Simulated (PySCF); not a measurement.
## Electronic structure of C$_{6}$H$_{12}$BFSi in real space

```xyz
21

C     0.3019   -2.1466   -0.7054
B     0.0491   -0.8769    0.1930
Si    1.5796    0.2060    0.7998
C     2.6239    0.7496   -0.7338
F     1.7957    1.2787   -1.7124
C    -1.4310   -0.5744    0.6101
C    -2.3981    0.3034   -0.1560
C    -1.6315    1.5797   -0.0203
C    -1.9334    0.7335    1.1763
H     1.1379   -2.7576   -0.3664
H     0.5809   -1.7976   -1.7023
H    -0.5624   -2.7961   -0.8303
H     1.3018    1.4539    1.5316
H     2.5839   -0.5039    1.6183
H     3.3571    1.5248   -0.5042
H     3.1440   -0.0893   -1.2024
H    -1.9342   -1.4543    1.0259
H    -3.3502    0.0824   -0.5899
H    -0.6211    1.6326   -0.4069
H    -2.1841    2.5058   -0.1260
H    -2.4187    0.9631    2.1008
```

Geometry: GFN2-xTB.

The calculation used PBE0/pcSseg-1, SCF density, gas phase, non-relativistic in PySCF 2.14.0.

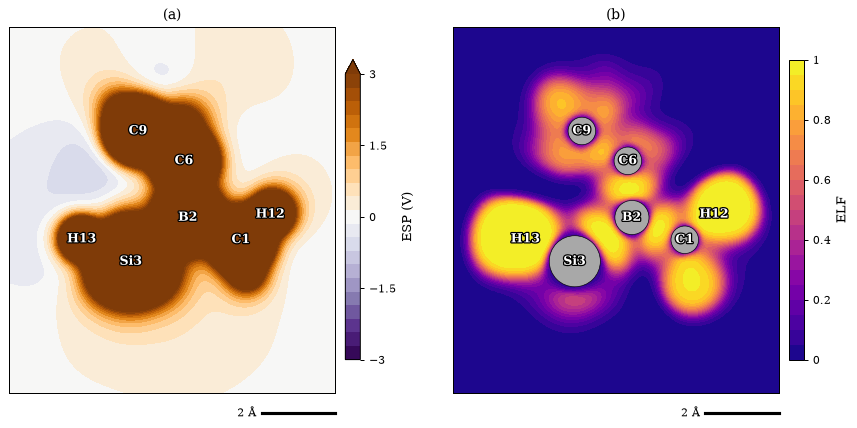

Figure 1. (a) electrostatic potential; (b) ELF on the plane of atoms B2, Si3 and H13. Grey discs cover the atomic cores in the ELF map.

### What do the fields say about this system?

The section cuts through C, B, Si and H sites. C–B (1.57 Å): the ELF peaks at about 1 between the atoms; a covalent bond. Si–B (1.97 Å): the ELF peaks at about 1 between the atoms; localised, covalent bonding. C–H (1.09 Å): the ELF climbs to about 1 towards the hydrogen, as it does in any bond to H (an ordinary covalent bond to hydrogen). Si–H (1.47 Å): the ELF climbs to about 1 towards the hydrogen. In this plane, outside the dense part of the molecule, the potential is most negative (−0.7 V) near C9.

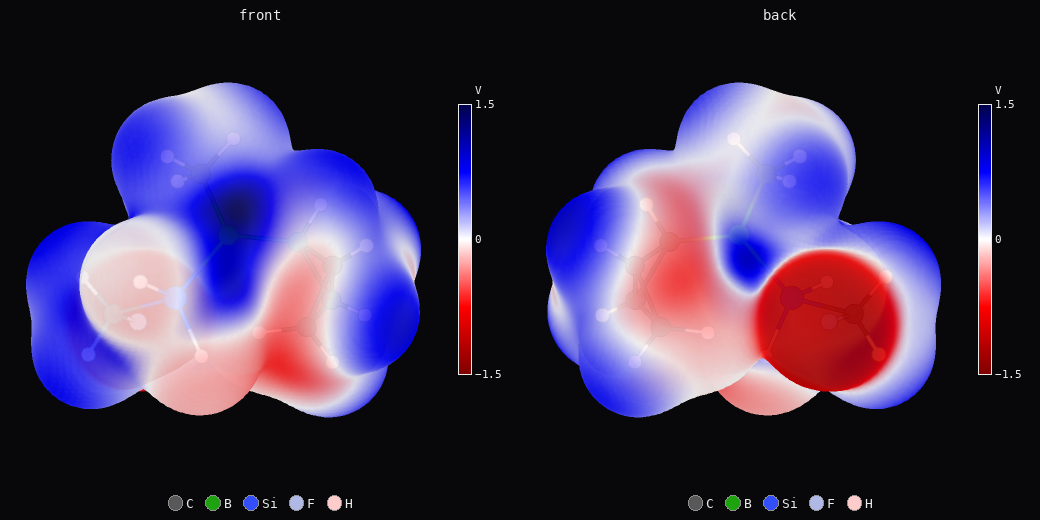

Figure 2. The electrostatic potential painted on the density surface at 0.002 e/bohr³, seen from the front and from behind; the colour scale runs from red (negative) to blue (positive).

### Describe the electrostatic potential map.

The most negative region (about −1.2 V) lies over F5, the most positive (about +1.2 V) over B2.

The PBE0/pcSseg-1 NMR shielding run behind this (21 atoms in its input) took 1.7 min on one thread of Arm Neoverse N1, with a peak memory of 1 GiB. The host was shared with other jobs.
